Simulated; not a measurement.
# Sb monolayer: the cell at rest

Aim: bring Sb monolayer to small forces and stress, as phonons need.

Main program and level: unnamed code; DFT PBE, scalar-relativistic, plane waves, PAW.

### Step 1. Starting point

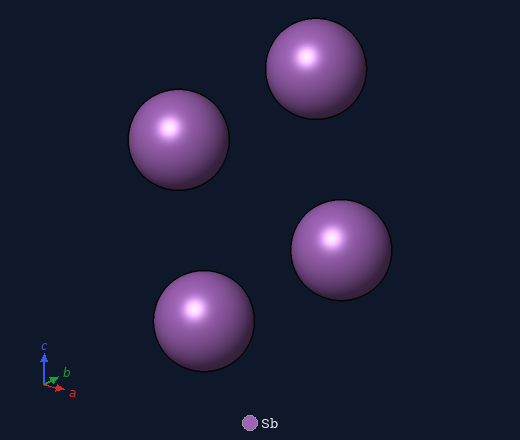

The cell as given, slightly off an axis (antimony purple). 1×2×1 cells are drawn.

The cell holds 2 atoms: 2 Sb. Its edges and angles: a = 4.120 Å, b = 4.120 Å, c = 20.000 Å, α = 90.0°, β = 90.0°, γ = 120.0°. Vacuum lies along c.

### Step 2. A coarse first look

A quick single point on a coarse mesh tells whether the cell has a gap and how far it is from rest, which sets the k mesh and smearing that follow.

The program solves this slab on a cell height of its own, 27.1 Å, in place of the one typed.

Input file input.yaml:

```yaml
crystal:
  lattice:
    - [4.12, 0.0, 0.0]
    - [-2.06, 3.56802, 0.0]
    - [0.0, 0.0, 20.0]
  atoms:
    - { symbol: Sb, position: [0.333333, 0.666667, 0.541] }
    - { symbol: Sb, position: [0.666667, 0.333333, 0.459] }
  periodic: [true, true, false]
kpoints:
  mp_grid: { grid: [6, 6, 1] }
hamiltonian:
  xc: pbe
scf:
  occupations: { method: gaussian, width: 0.1 }
output:
  forces: true
  stress: true
  eigenvalues: true
```

Started as:

```
$ dft run input.yaml --threads 8 --pin off --max-ram 14336MiB --backend cpu --events-out ev --progress --plain --runs-dir out
```

Numbers of over 12 decimals in the logs are rounded to 6 here.

Output:

```text
[...]
k-point 1: bands = [... 11 lower, -11.1532, -6.5806, -5.3481, -5.3284, -3.0293, -1.5489 (-1.5489°), -1.5317, -0.1845]
  k-point 2: bands = [... 11 lower, -11.7039, -7.7998, -6.0699, -5.6532, -3.5187, -1.7344, -1.2546, 0.5558]
  k-point 6: bands = [... 11 lower, -13.2650, -8.2966, -6.6070, -6.6070, -3.3022, -1.2327, -1.2327, 1.8138]
  ° read free of the cell's end (the report's vacuum.weakly_bound_levels)
[key lines of the parts left out:]
SCF converged after 6 iterations
Free energy (F): -12968.804422 eV
Fermi energy:    -4.166360 eV
P = ½ c Tr σ = 0.0617 N/m
```

Elapsed: 0.71 s, on 8 threads of Arm Neoverse V1, shared host; peak memory 0.58 GiB; 4.4 s of CPU time.

This step gave:

* gap on the k-mesh: 1.287 eV
* direct gap on mesh: 1.582 eV
* area per atom: 7.35 Å²

The coarse mesh shows a gap of 1.29 eV.

### Step 3. Relaxation

Harmonic phonons are second derivatives at a point where the forces vanish, and they are wanted at zero stress, so atoms and cell are relaxed first.

The program solves this slab on a cell height of its own, 27.1 Å, in place of the one typed.

input.yaml, the sections that differ from step 2:

```yaml
kpoints:
  mp_grid: { grid: [9, 9, 1] }
scf:
  occupations: { method: gaussian, width: 0.02 }
output:
  forces: true
  stress: true
  eigenvalues: true
  write_density: true
  write_potential: true
  elf: true
  volumetric_format: npy
relax:
  adjacent_minimum: "off"
  f_tol: 0.005
  max_steps: 80
  cell: { stress_2d_tol: 0.02 }
# crystal, hamiltonian: as in step 2
```

Output:

```text
[...]
Crystal: 2 atoms, lattice volume = 398.083 Å³
Basis set: ecut = 420 eV, 7687 PW (Γ), exchange–correlation on 60×60×384 points (8 copies of the dense FFT grid, shifted against one another)
Bands: 19, of which v1, the nominal top of the filled ones, is band 15 counted from 1 (14 counted from 0)
Symmetry: 12 space group operations
[...]
k-points: 12 of 81
[...]
SCF iter   1: F=—  HF=-12968.821452 eV  |F-HF|=—  |Δ(HF+E_count)|=         —  Δρ=6.90e-4  dr2=3.29e-3  ethr=1.77e-3  ⟨swp⟩=14.8  Hψ=1903  notcnv=0
[...]
SCF iter   7: F=-12968.821279 eV  HF=-12968.821279 eV  |F-HF|=1.69e-9  |Δ(HF+E_count)|=   2.61e-8  Δρ=2.79e-7  dr2=4.86e-10  ethr=1.02e-10  ⟨swp⟩=9.3  Hψ=1604  notcnv=0
SCF 1 converged in 7 iterations: F = -12968.821279 eV  dr2 = 4.86e-10
[...]
relax step   1: F+E_penalty+E_count = -12968.82127949 eV  Δ(F+E_penalty+E_count) = +0.000e0 eV  max|allowed force component| = 4.742e-2 eV/Å  Δτ_max = 0.0000 Å  P = -0.010 N/m  Ω = 398.083 Å³  fix = [c, alpha, beta]  reactions: c -0.000 N/m  (7 SCF iters, dr2 threshold 1.00e-7 eV, accepted)
Crystal: 2 atoms, lattice volume = 398.765 Å³
[...]
iter 1 solved again at ethr=1.17e-6 eV; its pass at ethr=3.10e-3 eV (dr2=3.52e-4 eV) is discarded
[...]
SCF iter   5: F=-12968.820765 eV  HF=-12968.820765 eV  |F-HF|=7.99e-10  |Δ(HF+E_count)|=   2.40e-8  Δρ=7.02e-7  dr2=2.12e-9  ethr=2.88e-10  ⟨swp⟩=9.5  Hψ=1717  notcnv=0
SCF 2 converged in 5 iterations: F = -12968.820765 eV  dr2 = 2.12e-9
relax step   2: F+E_penalty+E_count = -12968.82076536 eV  Δ(F+E_penalty+E_count) = +5.141e-4 eV  max|allowed force component| = 1.066e-1 eV/Å  Δτ_max = 0.0093 Å  P = +0.082 N/m  Ω = 398.765 Å³  energy of the carried Pulay correction = -2.076e-5 eV  fix = [c, alpha, beta]  (5 SCF iters, dr2 threshold 1.41e-7 eV, rejected (line search))
Crystal: 2 atoms, lattice volume = 398.453 Å³
[...]
SCF iter   8: F=-12968.821412 eV  HF=-12968.821412 eV  |F-HF|=2.73e-11  |Δ(HF+E_count)|=  3.27e-11  Δρ=4.99e-9  dr2=2.30e-13  ethr=1.00e-12  ⟨swp⟩=9.5  Hψ=1365  notcnv=0
SCF 3 converged in 8 iterations: F = -12968.821412 eV  dr2 = 2.30e-13
relax step   3: F+E_penalty+E_count = -12968.82141239 eV  Δ(F+E_penalty+E_count) = -1.329e-4 eV  max|allowed force component| = 7.728e-4 eV/Å  Δτ_max = 0.0031 Å  P = +0.011 N/m  Ω = 398.453 Å³  energy of the carried Pulay correction = -1.126e-5 eV  fix = [c, alpha, beta]  reactions: c +0.000 N/m  (8 SCF iters, accepted)
[...]
SCF iter   1: F=—  HF=-12968.821388 eV  |F-HF|=—  |Δ(HF+E_count)|=         —  Δρ=1.08e-6  dr2=3.41e-9  ethr=1.26e-6  ⟨swp⟩=4.6  Hψ=2629  notcnv=0
eigensolver tolerance schedule: the retry pair's looser diagonalisation over-reported the residual by 110704.43 of it (diagonalisation noise at an unbounded share of the residual, at the tolerance the schedule requests for it); recorded, not acted on — ethr = c·dr2/N_el stays at c = 1.0e-1
[...]
SCF iter   2: F=—  HF=-12968.821426 eV  |F-HF|=—  |Δ(HF+E_count)|=   3.76e-5  Δρ=6.59e-7  dr2=1.76e-9  ethr=1.14e-11  ⟨swp⟩=6.5  Hψ=877  notcnv=0
[...]
SCF iter   6: F=-12968.821426 eV  HF=-12968.821426 eV  |F-HF|=1.09e-11  |Δ(HF+E_count)|=  4.37e-11  Δρ=2.45e-8  dr2=2.18e-12  ethr=1.00e-12  ⟨swp⟩=10.9  Hψ=1489  notcnv=0
SCF 4 converged in 6 iterations: F = -12968.821426 eV  dr2 = 2.18e-12
relax step   4: F+E_penalty+E_count = -12968.82142589 eV  Δ(F+E_penalty+E_count) = -1.349e-5 eV  max|allowed force component| = 7.679e-4 eV/Å  Δτ_max = 0.0000 Å  P = +0.011 N/m  Ω = 398.453 Å³  fix = [c, alpha, beta]  reactions: c +0.000 N/m  stress off target by 1.09e-2 N/m on what of the cell is left free  SCF on the basis re-selected at this cell (its energy is not comparable with the rows above)  (6 SCF iters)
basis re-selected at this cell: Δ(F+E_penalty+E_count) = -1.349e-5 eV, ΔP = -0.000 N/m vs the last step (what re-selecting the basis moved, of the pressure what is left beyond the Pulay correction that the steps carried, after the strain that the cell walked since its last selection, with what the two solves' SCF thresholds leave and, on support functions, any second-order correction that the steps lacked; it is no m [...]
SCF converged after 6 iterations
Free energy (F): -12968.821426 eV
[...]
Internal energy: -12968.821426 eV  (E = F + TS)
E sigma→0 (E₀):  -12968.821426 eV
Fermi energy:    -4.187854 eV
[...]
--- Forces (eV/Å), atoms counted from 1 ---
  atom   1  Sb     0.00000000    -0.00000000     0.00076792
  atom   2  Sb     0.00000000     0.00000000    -0.00076792
  max |Σ_I F_I| component: 9.25e-18 eV/Å
--- 2D stress c σ (N/m, compression-positive) ---
        0.010873      -0.000000       0.000000
       -0.000000       0.010873      -0.000000
        0.000000      -0.000000       0.000000
  P = ½ c Tr σ = 0.0109 N/m
--- Band table (eV; the first three rows and the last of 12) ---
  k-point 0: bands = [... 11 lower, -11.1344, -5.4182, -4.8426, -4.8426, -3.2565, -2.0483, -2.0483, -0.5318]
  k-point 1: bands = [... 11 lower, -11.1348, -5.9164, -5.3675, -5.1229, -2.7604, -1.9967, -1.7821, -0.3601]
  k-point 2: bands = [... 11 lower, -11.2446, -7.2000, -5.6539, -5.3341, -3.3559, -1.3976 (-1.3976°), -1.3428, -0.0380]
  k-point 11: bands = [... 11 lower, -13.2927, -8.3260, -6.6199, -6.6199, -3.3045, -1.2325, -1.2325, 1.8063]
  ° read free of the cell's end (the report's vacuum.weakly_bound_levels)
--- Relaxed structure (3 steps of the walk, 2 accepted, 1 SCFs on fresh bases) ---
  F+E_penalty+E_count = -12968.82142589 eV   max|allowed force component| = 7.679e-4 eV/Å   (the final SCF, on the basis selected at the relaxed cell)
  cell:  # Å, volume = 398.4526 Å³
    - [4.121912, 0, 0]
    - [-2.060956, 3.569680, 0]
    - [0, 0, 27.080000]
  atoms:
    - { symbol: Sb, position: [0.333333, 0.666667, 0.399443] }
    - { symbol: Sb, position: [0.666667, 0.333333, 0.339109] }
```

It took 4.7 s on 8 threads; peak memory 0.73 GiB; 33 s of CPU time.

Relaxation path:

```csv
step,energy less that of the first step (eV),largest force component (eV/Å),volume (Å³)
1,0.0000,0.0474,398.08
2,0.0005,0.1066,398.77
3,-0.0001,0.0008,398.45
4*,-0.0001,0.0008,398.45
```

Relaxation steps marked * repeat the geometry before them on a plane-wave basis chosen anew for their cell, so energy and pressure can jump there. Relaxation step 2 was tried and not accepted.

Forces are held to the 12 operations that the run works with; a distortion that breaks them can't arise in this run.

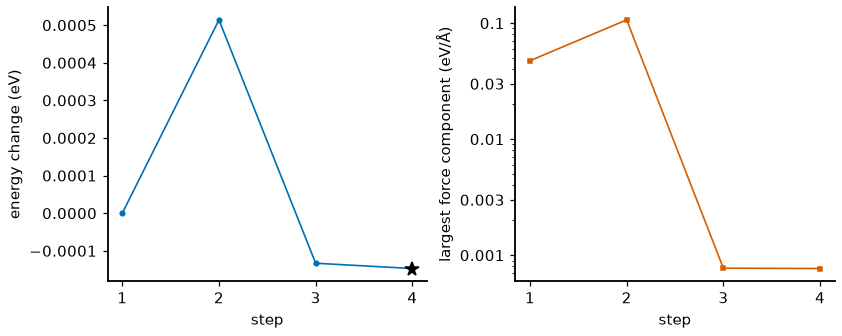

Energy and largest force along the relaxation. Stars mark steps on a basis chosen anew.

```csv
cell as run,before,after,change
a (Å),4.120,4.122,+0.0 %
b (Å),4.120,4.122,+0.0 %
```

Final coordinates:

```xyz
2
Lattice="4.1219 0.0000 0.0000 -2.0610 3.5697 0.0000 0.0000 0.0000 27.0800" Properties=species:S:1:pos:R:3
Sb    0.0000    2.3798   10.8169
Sb    2.0610    1.1899    9.1831
```

Numbers from this step:

| Item | Value |
| --- | --- |
| gap on the k-mesh | 1.310 eV |
| direct gap on mesh | 1.586 eV |
| area per atom | 7.357 Å² |

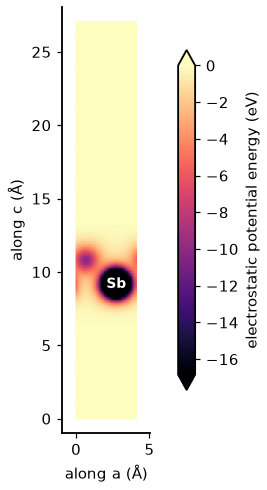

Electrostatic potential energy in the ac plane at fractional y = 0.333, with atoms of Sb within 0.2 Å of it. With pseudopotentials it is smooth inside the atoms' cores, unlike the true potential.

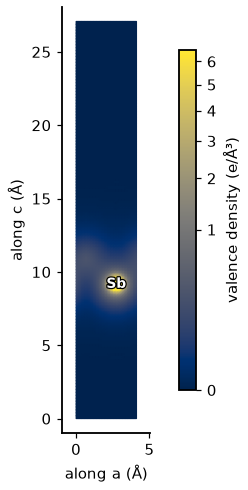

Valence density in the ac plane at fractional y = 0.333, with atoms of Sb within 0.2 Å of it. It is the smooth field of the valence electrons, not physical close to the nuclei. The colour scale is stretched toward low values.

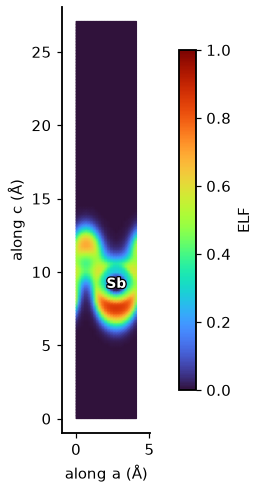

ELF in the ac plane at fractional y = 0.333, with atoms of Sb within 0.2 Å of it. It is the smooth field of the valence electrons, not physical close to the nuclei.

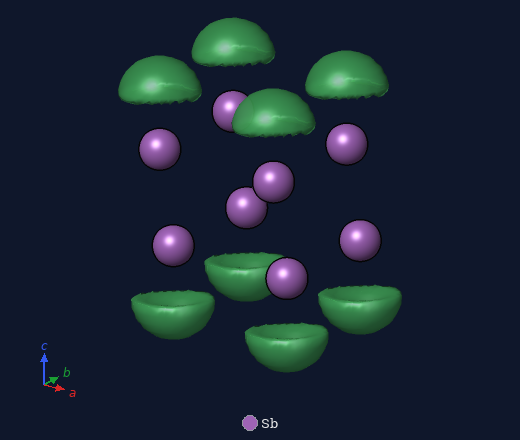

Surface of ELF = 0.78. 2×2×1 cells are drawn.

### Step 4. Tight relaxation

Phonons need a cell at rest on their own settings, so the relaxation is repeated with tight tolerances on forces and stress on the k mesh and occupations of the first response run.

input.yaml, the sections that differ from step 3:

```yaml
crystal:
  lattice:
    - [4.1219117721, 0.0, 0.0]
    - [-2.0609558861, 3.5696803068, 0.0]
    - [0.0, 0.0, 27.08]
  atoms:
    - { symbol: Sb, position: [0.3333333333, 0.6666666667, 0.3994431076] }
    - { symbol: Sb, position: [0.6666666667, 0.3333333333, 0.3391093296] }
  periodic: [true, true, false]
scf:
  occupations: { method: fixed }
relax:
  adjacent_minimum: "off"
  f_tol: 0.001
  max_steps: 60
  cell: { stress_2d_tol: 0.002 }
# kpoints, hamiltonian, output: as in step 3
```

Output:

```text
[...]
Crystal: 2 atoms, lattice volume = 398.453 Å³
Basis set: ecut = 420 eV, 7687 PW (Γ), exchange–correlation on 60×60×384 points (8 copies of the dense FFT grid, shifted against one another)
Bands: 19, of which v1, the nominal top of the filled ones, is band 15 counted from 1 (14 counted from 0)
[... 1 set-up line as in the run before ...]
[...]
k-points: 12 of 81
[...]
° read free of the cell's end (the report's vacuum.weakly_bound_levels)
--- Relaxed structure (4 steps of the walk, 4 accepted, 1 SCFs on fresh bases) ---
[...]
cell:  # Å, volume = 398.6834 Å³
    - [4.123105, 2.887599592424833e-11, 0]
    - [-2.061553, 3.570714, 0]
    - [0, 0, 27.08]
  atoms:
    - { symbol: Sb, position: [0.333333, 0.666667, 0.399439] }
    - { symbol: Sb, position: [0.666667, 0.333333, 0.339114] }
[key lines of the parts left out:]
SCF converged after 9 iterations
Free energy (F): -12968.821427 eV
Fermi energy:    -4.845333 eV
P = ½ c Tr σ = -0.0016 N/m
```

Run time: 5.4 s. Hardware: 8 threads; peak memory 0.78 GiB.

Little changed from the start: no atom moved by 0.005 Å and no cell edge by 0.1 %.

This step gave:

| Item | Value |
| --- | --- |
| gap on the k-mesh | 1.312 eV |
| direct gap on mesh | 1.584 eV |
| area per atom | 7.361 Å² |

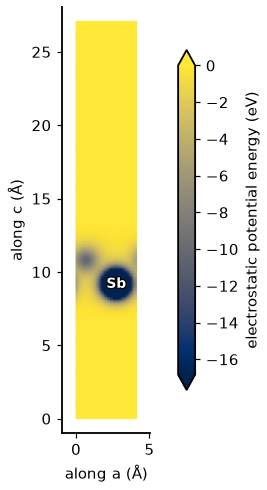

Electrostatic potential energy in the ac plane at fractional y = 0.333, with atoms of Sb within 0.2 Å of it. With pseudopotentials it is smooth inside the atoms' cores, unlike the true potential.

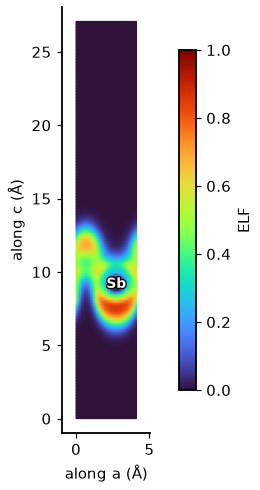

ELF in the ac plane at fractional y = 0.333, with atoms of Sb within 0.2 Å of it. It is the smooth field of the valence electrons, not physical close to the nuclei.

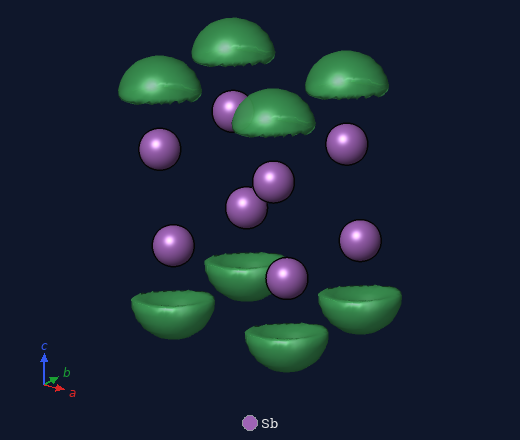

Surface of ELF = 0.78. 2×2×1 cells are drawn.

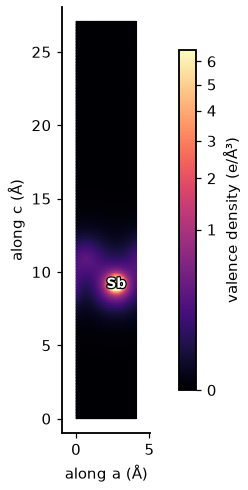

Valence density in the ac plane at fractional y = 0.333, with atoms of Sb within 0.2 Å of it. It is the smooth field of the valence electrons, not physical close to the nuclei. The colour scale is stretched toward low values.

The largest force component left is 0.85 meV/Å, within the tolerances set.

### Step 5. What came out

```json
{
  "space group after relaxation (within 0.01 Å)": "P-3m1",
  "lattice constant a": "4.123 Å",
  "lattice constant b": "4.123 Å",
  "area per atom": "7.36 Å²",
  "gap on the k-mesh": "1.31 eV"
}
```

The largest force component left is 0.85 meV/Å, within the tolerances set. The relaxation keeps the symmetry of its start, so it says nothing on stability against lower symmetry. Spin-orbit coupling is left out, which can matter for the heavy elements here. The starting cell was built on a prototype and not taken from a measurement.

[Logs are printed without paths, hosts, clocks, repeated set-up lines and the standing remarks that a program may print on its own settings, such as how far it seeks lower states.]

[Hosts, paths, dates, database ids (printed as entryN), source tags and the programs' standing remarks are cut or masked in the printed files.]
